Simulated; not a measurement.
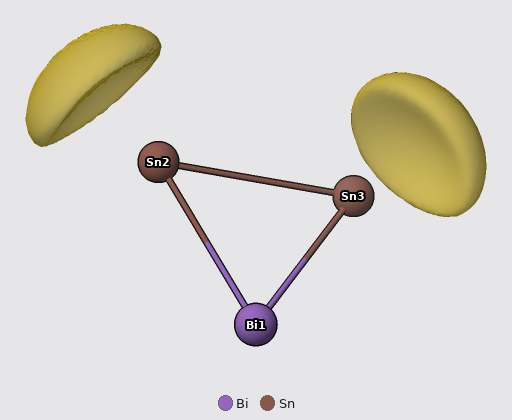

*BiSn2 (doublet). Isosurface of the ELF at 0.8 (yellow), seen at a tilt. Core shells and regions of very low density are left out.*

Geometry: r2SCAN-D4/def2-SVP; core potentials replace the inner electrons of Bi and Sn.

All numbers below come from UKS PBE0-D4/def2-TZVP.

**Identify the bonds, lone pairs and shells in this picture.**

At this value the surface marks out two lobes on Sn, pointing away from the bonds (non-bonding electrons).

Values along some short contacts:
Sn–Bi (2.83 Å): the ELF reaches about 0.50 near the midpoint. Sn–Sn (3.00 Å): the ELF is about 0.40 at the midpoint.

A run of the PBE0-D4/def2-TZVP single point behind this (3 atoms in its input) took 8.5 s of wall time on 2 threads of Arm Neoverse V2. The host was shared, and the program was a development build.
